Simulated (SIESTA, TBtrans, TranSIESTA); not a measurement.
# 2 Ga atoms in an Ir chain: electron transport, part 5 of 5

How does 2 Ga atoms in an Ir chain carry current as the voltage rises? The current runs along the third cell vector; the first and last atoms are layers of the leads.

SIESTA 5.4.2, TranSIESTA 5.4.2 and TBtrans 5.4.2; PBE, numerical atomic orbitals (DZP), PseudoDojo norm-conserving files converted to PSML; Green functions with half-infinite leads (the session's first sound run).

So far, transmission at the Fermi level: step 4 (transmission at zero bias, case first run) 1.39; step 11 (bias 1.2 V) 1.25; step 14 (case bias reversed, bias -0.3 V) 1.34; step 15 (case bias reversed, bias -0.6 V) 1.32; step 17 (case bias reversed, bias -0.9 V) 1.29.

## Step 20: The junction at zero bias: xc = "BLYP"

This step: BLYP, numerical atomic orbitals (DZP), PseudoDojo norm-conserving files converted to PSML; open system by non-equilibrium Green functions (TranSIESTA 5.4.2).

Changed here: functional BLYP. The functional moves the levels of the channel against the Fermi level. The pseudopotentials stay those of the first functional, a mismatch that the program tolerates. The electrode was run again at this level first.

Input file DEV.fdf:

```
SystemLabel DEV
NumberOfAtoms 14
NumberOfSpecies 2
%block ChemicalSpeciesLabel
  1 77 Ir
  2 31 Ga
%endblock ChemicalSpeciesLabel
LatticeConstant 1.0 Ang
%block LatticeVectors
  9.000000 0.000000 0.000000
  0.000000 9.000000 0.000000
  0.000000 0.000000 32.629800
%endblock LatticeVectors
AtomicCoordinatesFormat Ang
%block AtomicCoordinatesAndAtomicSpecies
  4.500000 4.500000 1.150000 1
  4.500000 4.500000 3.450000 1
  4.500000 4.500000 5.750000 1
  4.500000 4.500000 8.050000 1
  4.500000 4.500000 10.350000 1
  4.500000 4.500000 12.650000 1
  4.500000 4.500000 15.039900 2
  4.500000 4.500000 17.589900 2
  4.500000 4.500000 19.979800 1
  4.500000 4.500000 22.279800 1
  4.500000 4.500000 24.579800 1
  4.500000 4.500000 26.879800 1
  4.500000 4.500000 29.179800 1
  4.500000 4.500000 31.479800 1
%endblock AtomicCoordinatesAndAtomicSpecies
XC.Functional GGA
XC.Authors BLYP
PAO.BasisSize DZP
PAO.EnergyShift 0.01 Ry
PAO.SplitNorm 0.15
Mesh.Cutoff 300 Ry
ElectronicTemperature 300 K
Spin non-polarized
MaxSCFIterations 200
SCF.MustConverge true
SCF.DM.Tolerance 0.002
SCF.H.Tolerance 0.03 eV
TS.SCF.DM.Tolerance 0.0001
TS.SCF.H.Tolerance 2.205e-04 Ry
SCF.Mixer.Method Pulay
SCF.Mixer.Weight 0.1
SCF.Mixer.History 10
WriteMullikenPop 1
%block kgrid.MonkhorstPack
  1 0 0 0.0
  0 1 0 0.0
  0 0 5 0.0
%endblock kgrid.MonkhorstPack
%block TS.Elecs
  Left
  Right
%endblock TS.Elecs
%block TS.Elec.Left
  HS ELEC.TSHS
  DM-init bulk
  chemical-potential Left
  semi-inf-direction -A3
  electrode-position 1
  bulk true
  Eta 0.0001 eV
  Out-of-core true
  tbt.Out-of-core false
%endblock TS.Elec.Left
%block TS.Elec.Right
  HS ELEC.TSHS
  DM-init bulk
  chemical-potential Right
  semi-inf-direction +A3
  electrode-position end -1
  bulk true
  Eta 0.0001 eV
  Out-of-core true
  tbt.Out-of-core false
%endblock TS.Elec.Right
%block TS.ChemPots
  Left
  Right
%endblock TS.ChemPots
%block TS.ChemPot.Left
  mu V/2
  contour.eq
    begin
      C-Left
      T-Left
    end
%endblock TS.ChemPot.Left
%block TS.Contour.C-Left
  part circle
  from -120.0 eV + V/2 to -10 kT + V/2
  points 40
  method g-legendre
%endblock TS.Contour.C-Left
%block TS.Contour.T-Left
  part tail
  from prev to inf
  points 10
  method g-fermi
%endblock TS.Contour.T-Left
%block TS.ChemPot.Right
  mu -V/2
  contour.eq
    begin
      C-Right
      T-Right
    end
%endblock TS.ChemPot.Right
%block TS.Contour.C-Right
  part circle
  from -120.0 eV - V/2 to -10 kT - V/2
  points 40
  method g-legendre
%endblock TS.Contour.C-Right
%block TS.Contour.T-Right
  part tail
  from prev to inf
  points 10
  method g-fermi
%endblock TS.Contour.T-Right
TS.Elecs.Neglect.Principal true
TS.Contours.Eq.Pole 2.5 eV
%block TS.Contours.nEq
  neq
%endblock TS.Contours.nEq
%block TS.Contour.nEq.neq
  part line
  from -|V|/2 - 5 kT to |V|/2 + 5 kT
  delta 0.02 eV
  method mid-rule
%endblock TS.Contour.nEq.neq
SaveElectrostaticPotential true
DM.UseSaveDM true
SolutionMethod transiesta
TS.Voltage 0 eV
TS.SCF.dQ.Converge false
TS.Contours.nEq.Eta 0.005 eV
```

Launch:

```
$ OMP_NUM_THREADS=1 mpirun -n 4 siesta DEV.fdf > main.v0.scf0.out
```

The log of the run:

```text
[...]
initatomlists: Number of atoms, orbitals, and projectors:     14   264   420
siesta: k-grid: Number of k-points = 3
ts: Voltage                                         =    0.0000 Volts
Attempting to read DM, EDM from TSDE file... Failed...
Attempting to read DM from file... Failed...
InitMesh: MESH = 96 x 96 x 360 = 3317760
[...]
iscf     Eharris(eV)        E_KS(eV)     FreeEng(eV)     dDmax    Ef(eV) dHmax(eV)
[...]
ts-scf:   14   -49944.964504   -49944.986334   -49944.986334  0.001450 -4.180413  0.014865
[...]
ts-q:    92.977    67.072     0.969    67.072     0.969 -0.129E-01
ts-scf:   17   -49944.993568   -49944.993057   -49944.993057  0.000027 -4.180413  0.000357
[...]
SCF Convergence by DM+H criterion
max |DM_out - DM_in|         :     0.0000265658
max |H_out - H_in|      (eV) :     0.0003570860
     Q(TS) - Q(dev)          :    -0.0128824330
SCF cycle converged after 17 iterations
Total charge                  [Q]  :    229.98712
Excess charge                [dQ]  : -1.28824E-02
siesta:         Total =  -41622.278444
siesta:         Fermi =      -4.180413
dhscf: Vacuum level (max, mean) =    0.190946    0.022094 eV
Job completed
```

Elapsed: 70 s, on 4 MPI ranks of Arm Neoverse N1, shared host; peak memory 1.1 GiB.

Numbers from this step:

| Item | Value |
| --- | --- |
| excess charge of the open region | -0.0129 e |

The open region is not held to a fixed charge; it ends 0.013 electron under neutrality, which is small.

## Step 21: Transmission at zero bias: xc = "BLYP"

This step: BLYP, numerical atomic orbitals (DZP), PseudoDojo norm-conserving files converted to PSML; open system by non-equilibrium Green functions (TBtrans 5.4.2).

Input file TBT.fdf:

```
TS.Voltage 0 eV
%block TBT.k
  1 0 0 0.0
  0 1 0 0.0
  0 0 1 0.0
%endblock TBT.k
%block TBT.Contour.line
  from -2.0125 eV to 2.0125 eV
  delta 0.025 eV
  method mid-rule
%endblock TBT.Contour.line
TBT.T.Bulk true
TBT.DOS.Gf true
TBT.T.Eig 3
TBT.Elecs.Eta 0.0001 eV
TBT.DOS.A true
TBT.Current.Orb true
%include DEV.fdf
```

Launch:

```
$ OMP_NUM_THREADS=1 mpirun -n 4 tbtrans TBT.fdf > main.v0.tbt0.out
```

The log of the run:

```text
[set-up: chosen lines alone; mixer, timer, moment and ruler lines and repeats of a warning are left out throughout]
                           *  WELCOME TO TBtrans  *
reinit: Reading from file TBT.fdf
reinit: System Label: DEV
tbt: Number of transport k-points = 1
tbt: Electronic temperature (reference)             =  300.0000 K
tbt: No applied bias
tbt:           >> Electrodes <<
tbt: >> Left
tbt:   Chemical shift                               =    0.000000 eV
tbt:   Electronic temperature                       =  300.000000 K
[...]
tbt:   Chemical shift                               =    0.000000 eV
tbt:   Electronic temperature                       =  300.000000 K
tbt:   Electrode self-energy imaginary Eta          =  0.1000E-03 eV
ts:              >> TBtrans contour <<
 Left principal cell is perfect!
 Right principal cell is perfect!
Region (6): [A]-device
  [ 5 -- 10 ]
  [ 1 -- 4 ]
  [ 5 -- 7 ]
  [ 11 -- 14 ]
  [ 8 -- 10 ]
Region (3): [TRI] device region
tbt: [memory] sum of electrode and sparse: 1.233 MB
tbt: Estimated file size of DEV.TBT.nc: 5.737 MB
[...]
Currents (ensure entire Fermi function window):
Left -> Right, V [V] / I [A]:  0.00000     V /  0.00000     A
Left -> Right, V [V] / P [W]:  0.00000     V /  0.00000     W
```

Wall time 4.3 s (4 MPI ranks); peak memory 0.22 GiB.

Numbers from this step:

- transmission at the Fermi level: 1.435
- conductance: 1.426 G₀
- thermopower: -3.348 μV/K

One spin. Transmission against energy, zero at the Fermi level:

| energy (eV) | transmission |
| --- | --- |
| -2.000 | 0.925 |
| -1.800 | 0.969 |
| -1.600 | 0.997 |
| -1.400 | 1.02 |
| -1.200 | 1.04 |
| -1.000 | 1.06 |
| -0.800 | 1.08 |
| -0.600 | 1.12 |
| -0.400 | 1.18 |
| -0.200 | 1.27 |
| 0.000 | 1.43 |
| 0.200 | 1.57 |
| 0.400 | 1.79 |
| 0.600 | 2.04 |
| 0.800 | 2.30 |
| 1.000 | 2.53 |
| 1.200 | 2.69 |
| 1.350 | 2.73 |
| 1.400 | 2.72 |
| 1.600 | 2.51 |
| 1.800 | 1.70 |
| 2.000 | 0.682 |

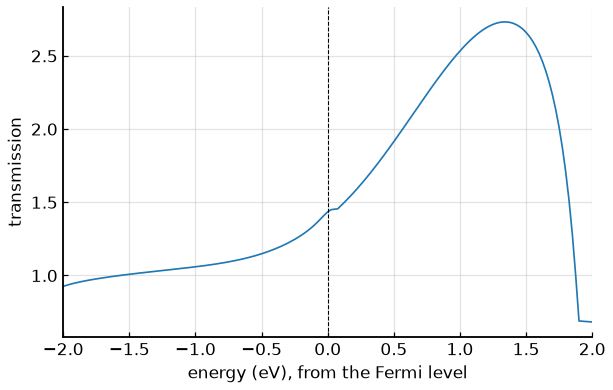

Transmission against energy.

The conductance is 1.43 G0, 3.1 % over that of the case first run.

## Step 22: The I-V curve, case functional BLYP

This step: BLYP, numerical atomic orbitals (DZP), PseudoDojo norm-conserving files converted to PSML; open system by non-equilibrium Green functions (SIESTA post-processed).

Current through one cell, both spins against bias:

| bias (V) | self-consistent (μA) | from the zero-bias transmission (μA) |
| --- | --- | --- |
| 0.000 | 0 | 0 |
| 0.300 | 32.5 | 33.0 |
| 0.600 | 64.5 | 66.2 |

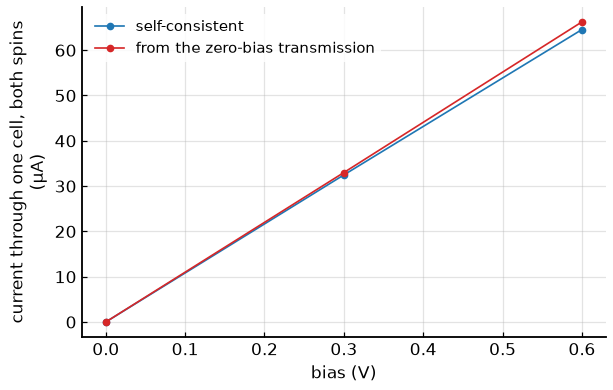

Current through one cell, both spins, plotted against bias.

## Step 23: Summary of results

```json
{
  "conductance, first run": "1.38 G₀",
  "conductance, functional BLYP": "1.43 G₀",
  "current at 1.2 V, first run": "122 μA",
  "current at -0.9 V, bias reversed": "-92.8 μA",
  "current at 0.6 V, functional BLYP": "64.5 μA"
}
```

**Reading.** The junction conducts 1.38 G0 at zero bias and carries 122 μA at 1.2 V. At ±0.9 V the two polarities carry the same current, as the symmetry of the junction demands. In the case first run the junction passes 24 % of what the lead's channels allow (their thermal mean is 5.83). At 1.2 V the self-consistent current is 0.93 times what the zero-bias transmission gives. The geometry stands as built, unrelaxed. No spin polarisation was allowed, although thin structures of Ir can carry moments. The leads are evenly spaced chains of single atoms, an idealisation: real ones can dimerise or buckle, and some carry moments. Spin-orbit coupling is left out. Of the session's 30 records, 10 are not shown: repeated electrode runs and relaxations, cycles of the same form as earlier ones, some side tests of settings, or summaries that rest on unsound runs.

[Logs are printed without paths, hosts, clocks, repeated set-up lines and the standing remarks that a program may print on its own settings, such as how far it seeks lower states.]

[Hosts, paths, dates, database ids (printed as entryN), source tags and the programs' standing remarks are cut or masked in the printed files.]

[The hand estimate by Mott's formula is printed only where it lies within 25 % of the full integral.]
